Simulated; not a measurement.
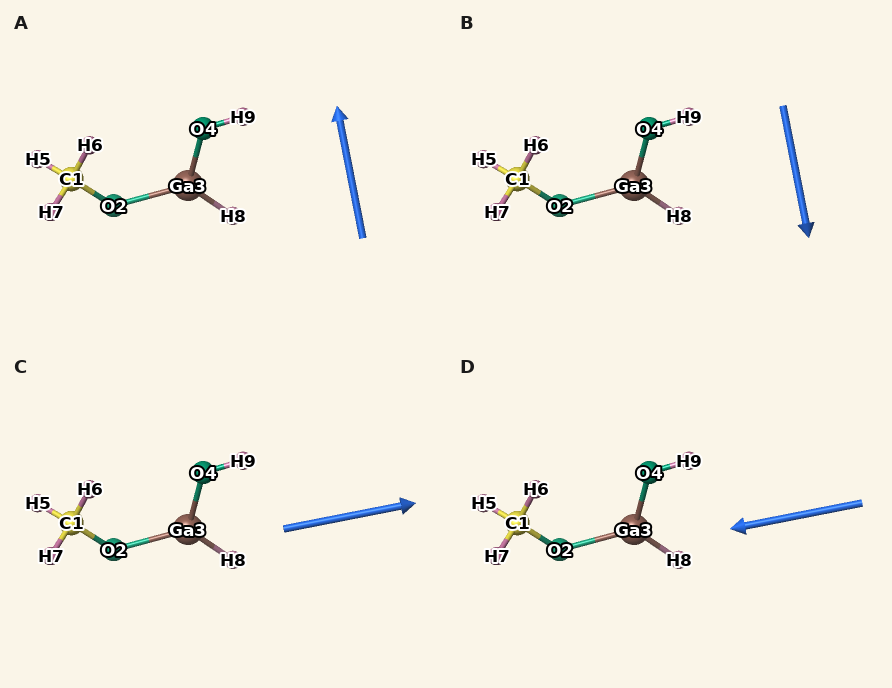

The same molecule four times, each with an arrow. Computed geometry: PBE0-D4/def2-TZVP optimisation. Level of theory: RKS ωB97M-V/def2-TZVPP.

Which arrow points along the dipole moment, from the negative to the positive end?

C. The dipole moment is 1.66 D; it points from the side of H5, H7 to the side of H9 (the outermost atoms at the two ends).

Time and hardware: the wB97M-V/def2-TZVPP single point behind this (9 atoms in its input) took 11 s (wall time) on 2 threads of AMD EPYC 7R13. The host was shared, and the program was a development build.
